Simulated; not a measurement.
## Electronic structure of CH5BFN in real space

```yaml
atoms:
  - { symbol: B, position_ang: [-0.4528, 1.1374, -0.7776] }
  - { symbol: N, position_ang: [0.2185, 0.4113, 0.2184] }
  - { symbol: C, position_ang: [0.1211, -1.0024, 0.4453] }
  - { symbol: F, position_ang: [-0.5915, -1.2779, 1.6137] }
  - { symbol: H, position_ang: [-1.1535, 0.5319, -1.5502] }
  - { symbol: H, position_ang: [-0.2900, 2.3293, -0.8347] }
  - { symbol: H, position_ang: [0.8075, 0.8955, 0.8995] }
  - { symbol: H, position_ang: [1.1244, -1.4534, 0.5622] }
  - { symbol: H, position_ang: [-0.4039, -1.4544, -0.4126] }
```

Theory: RKS PBE-D4/6-31G* in the program.

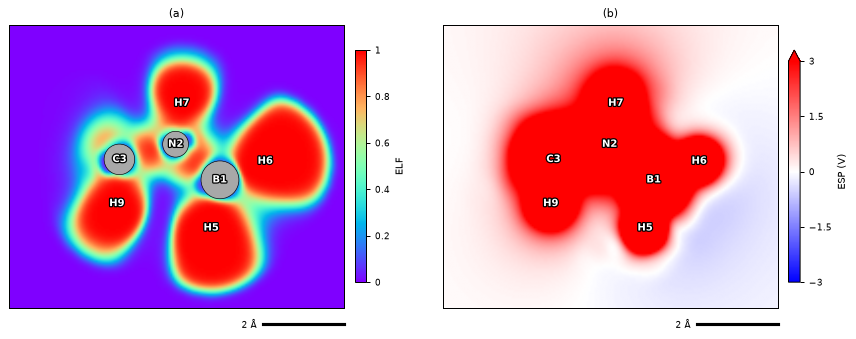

Figure 1. (a) ELF; (b) electrostatic potential on the plane of atoms H5, B1 and H6. Grey discs cover the atomic cores in the ELF map.

Question: Interpret the plot.

Answer: The plane passes through B, N, C and H nuclei. B–N (1.40 Å): the ELF peaks at about 0.90 between the atoms; a shared but strongly polarised pair. C–N (1.44 Å): the ELF peaks at about 0.95 between the atoms (a shared electron pair). N–H (1.02 Å): the ELF climbs to about 1 towards the hydrogen, as it does in any bond to H: an ordinary covalent bond to hydrogen. C–H (1.10 Å): the ELF climbs to about 1 towards the hydrogen: a covalent bond by its length. B–H (1.20 Å): the ELF climbs to about 1 towards the hydrogen; a covalent bond by its length. In this plane, outside the dense part of the molecule, the potential is most negative (−0.6 V) near H5.

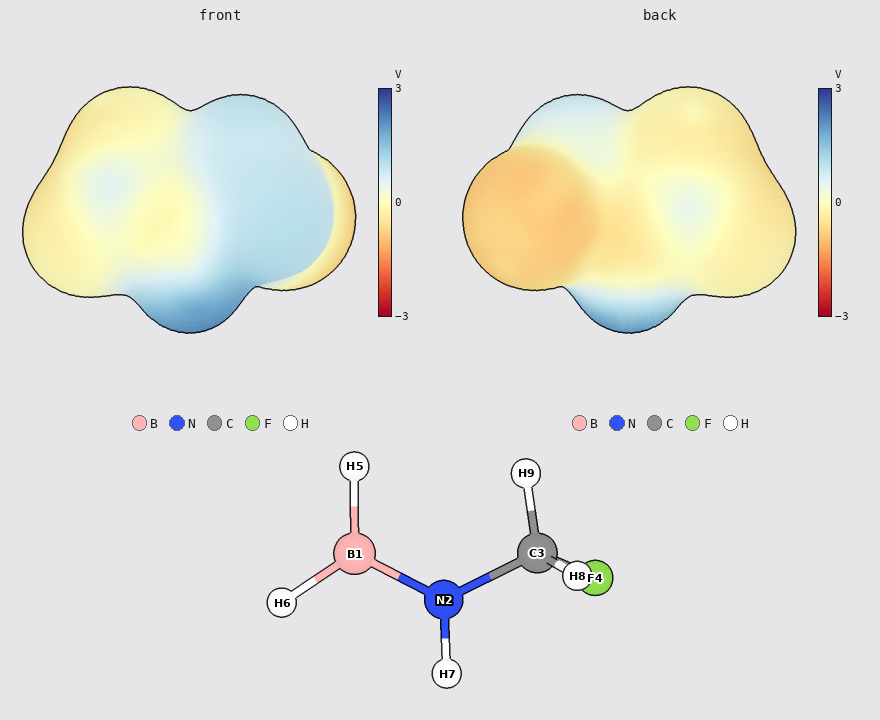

Figure 2. The electrostatic potential painted on the density surface at 0.002 e/bohr³, seen from the front and from behind; red is negative and blue positive. The bare structure is drawn below in the same view.

Question: Which sites attract a positive test charge, and which a negative one?

Answer: A positive charge is drawn to the negative regions and a negative charge to the positive ones. The most negative region (about −0.9 V, or −21 kcal/mol for a unit charge) lies over F4, the most positive (about +2.1 V, or +48 kcal/mol for a unit charge) over H7.

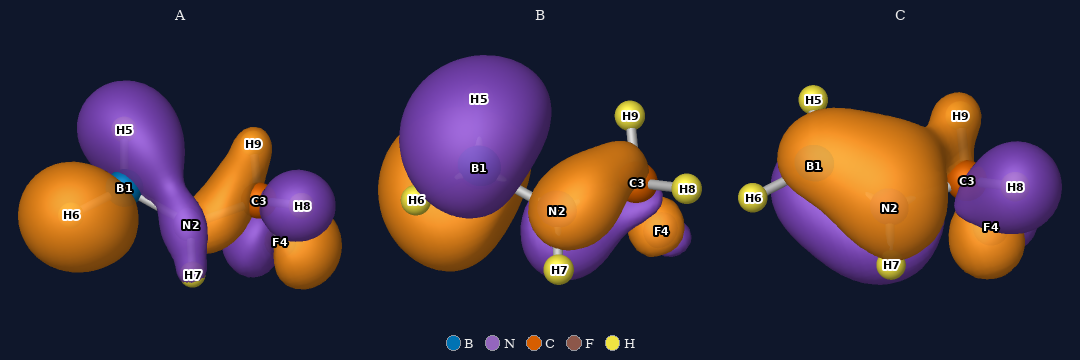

Figure 3. Three frontier orbitals at ±0.1 Å⁻³ᐟ² (orange and purple are the two phases), in no order.

Question: Which picture is the HOMO−1, the HOMO and the LUMO?

Answer: A is the HOMO−1 (−7.50 eV). It lies mainly on F4 (about 25 %), B1 (about 25 %), H6 (about 20 %), H5 (about 15 %), N2 (about 5 %) and C3 (about 5 %). C is the HOMO (−7.07 eV). Its weight (Hirshfeld) is mainly on N2 (about 50 %), B1 (about 15 %), F4 (about 15 %) and C3 (about 10 %). B is the LUMO (−0.75 eV). By Hirshfeld shares it lies mainly on B1 (about 60 %), N2 (about 20 %), H6 (about 5 %) and H5 (about 5 %).

Question: What is the HOMO–LUMO gap?

Answer: 6.32 eV between the orbital energies.

The PBE-D4/6-31G* relaxation behind this (9 atoms in its input) took 33 s of wall time on one thread of Arm Neoverse V1. Command: `dft run input.yaml --threads 1 --pin off --max-ram 2048MiB --backend cpu --events-out ev --progress --plain --runs-dir out`. The host was shared with other jobs. The program was a development build.
